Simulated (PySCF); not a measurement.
# Excited-state calculation of CH₆GeS₂

CH₆GeS₂, computed with TDDFT PW91/pcseg-1, vertical, gas phase, core orbitals frozen in the response (PySCF 2.14.0).

The geometry comes from this level: GFN2-xTB. It belongs to a series of runs on one base structure; here: PW91/pcseg-1; 12 states.

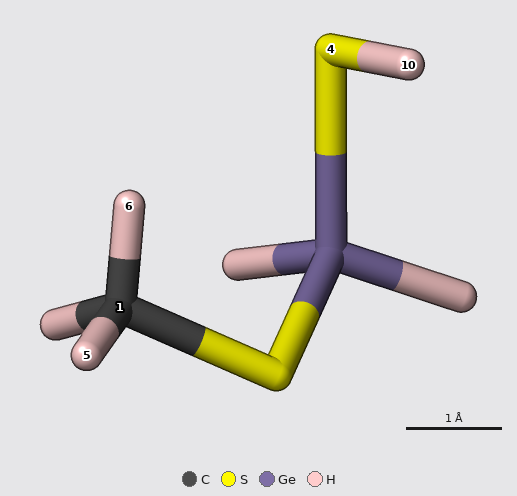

Fig. 1: The structure (stick view, seen at a tilt; atoms are numbered from 1 in the order of the input). Sticks mark near contacts. Bond lengths as drawn: C–H 1.08 to 1.09 Å, C–S 1.83 Å, Ge–H 1.51 to 1.52 Å, Ge–S 2.22 Å and H–S 1.33 Å.

## Input file
```
{"job": {"kind": "uv", "xc": "PW91", "basis": "pcseg-1", "nstates": 12, "ntriplets": 0, "tda": false}, "charge": 0, "multiplicity": 1}
C     -1.605601     0.683887    -0.103176
S     -0.793362    -0.225445     1.257537
Ge     0.949186    -1.045312     0.155825
S      2.155611     0.565808    -0.779730
H     -2.446684     1.202895     0.342938
H     -0.914482     1.401221    -0.538376
H     -1.957647    -0.014089    -0.857327
H      0.525333    -1.936722    -0.994534
H      1.767390    -1.855802     1.136831
H      2.329138     1.228212     0.357485
```

The first line tells a small driver script what to run in PySCF; the rest is the geometry in Å.

Run on 1 CPU thread, shared host.

Launched with:
```bash
OMP_NUM_THREADS=1 python <driver script> task.json out
```

## What the program printed
```
coarse grid: 40064 points
cycle   1  E = -2914.9459963356  dE = -4.437e-01  |g| = 4.051e-01  |ddm| = 3.309e+00
cycle   2  E = -2914.8708662372  dE =  7.513e-02  |g| = 6.250e-01  |ddm| = 1.442e+00
cycle   3  E = -2914.9926044263  dE = -1.217e-01  |g| = 8.241e-02  |ddm| = 9.720e-01
cycle   4  E = -2914.9951147332  dE = -2.510e-03  |g| = 2.001e-02  |ddm| = 1.737e-01
cycle   5  E = -2914.9952387388  dE = -1.240e-04  |g| = 6.834e-03  |ddm| = 3.982e-02
cycle   6  E = -2914.9952550134  dE = -1.627e-05  |g| = 1.836e-03  |ddm| = 1.277e-02
cycle   7  E = -2914.9952559424  dE = -9.289e-07  |g| = 4.709e-04  |ddm| = 2.870e-03
final grid: 79976 points
cycle   8  E = -2914.9952292647  dE =  5.611e-08  |g| = 7.103e-04  |ddm| = 2.495e-03
cycle   9  E = -2914.9952289874  dE =  2.773e-07  |g| = 1.140e-03  |ddm| = 2.981e-03
cycle  10  E = -2914.9952294382  dE = -4.509e-07  |g| = 8.886e-05  |ddm| = 1.881e-03
cycle  11  E = -2914.9952294411  dE = -2.838e-09  |g| = 1.111e-05  |ddm| = 1.619e-04
cycle  12  E = -2914.9952294411  dE = -7.276e-11  |g| = 3.329e-06  |ddm| = 2.297e-05
```

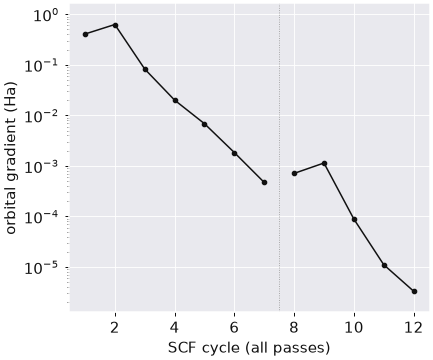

Fig. 2: Convergence of the self-consistent field: orbital gradient against the SCF cycle. The dotted line marks the change from a coarse to the final integration grid. The first 7 cycles use a coarse grid, the final grid takes over at cycle 8, and the field converges after 12 cycles in all.

```
converged SCF energy = -2914.9952294411

Static polarisability (au): isotropic 77.624, principal 63.173 76.021 93.676

Singlet excitations
state   eV       nm        f      main configurations
  1   4.7025    263.7   0.01833   H->L 0.96
  2   5.1703    239.8   0.01840   H-1->L 0.93
  3   5.5120    224.9   0.01739   H->L+1 0.90
  4   5.7352    216.2   0.00598   H->L+2 0.57, H->L+3 0.39
  5   5.9161    209.6   0.00727   H->L+3 0.56, H->L+2 0.36
  6   5.9916    206.9   0.00436   H-1->L+1 0.89
  7   6.2819    197.4   0.00706   H-1->L+2 0.64, H-1->L+3 0.28
  8   6.2927    197.0   0.00036   H-1->L+3 0.53, H-1->L+2 0.23, H-2->L 0.18
  9   6.4187    193.2   0.01138   H->L+4 0.78, H-2->L 0.09
 10   6.8144    181.9   0.02040   H->L+5 0.85
 11   6.9124    179.4   0.01890   H-1->L+4 0.87
 12   6.9720    177.8   0.16937   H-2->L 0.38, H-2->L+1 0.14, H->L+4 0.10
```

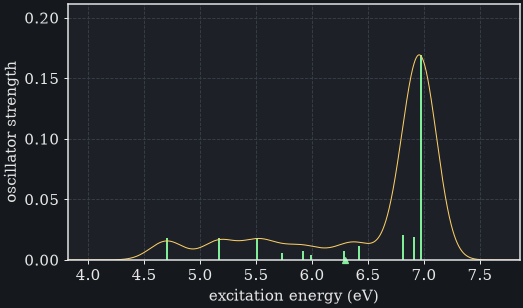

Fig. 3: Computed excitations as sticks (degenerate states added up, dark ones marked on the axis), with a Gaussian envelope of 0.35 eV full width at half maximum, scaled to the tallest. Of the 12 states the lowest lies at 4.70 eV (f = 0.018); the strongest line is at 6.97 eV, or 178 nm (f = 0.169).

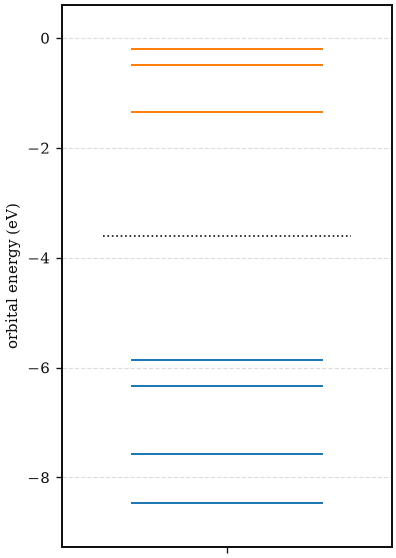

Fig. 4: Orbital energies near the frontier; the dotted line parts filled from empty levels, and levels within 0.02 eV of each other stand side by side. Highest filled −5.85 eV, lowest empty −1.35 eV, 4.50 eV apart.

## Key numbers

```tsv
quantity	value
outcome	converged
total energy	−2914.995229 hartree
HOMO	−5.85 eV
LUMO	−1.35 eV
dipole moment	0.68 D
mean polarisability	77.62 a.u.
lowest excitation	4.70 eV
wall time	15 s
peak memory	0.4 GiB
```

## Remarks

Settings chosen away from the usual ones: PW91/pcseg-1; 12 states. Spin–orbit coupling is left out, which matters for the heavy atoms.

Hardware used: one thread of Arm Neoverse V1. The machine was shared with other jobs.
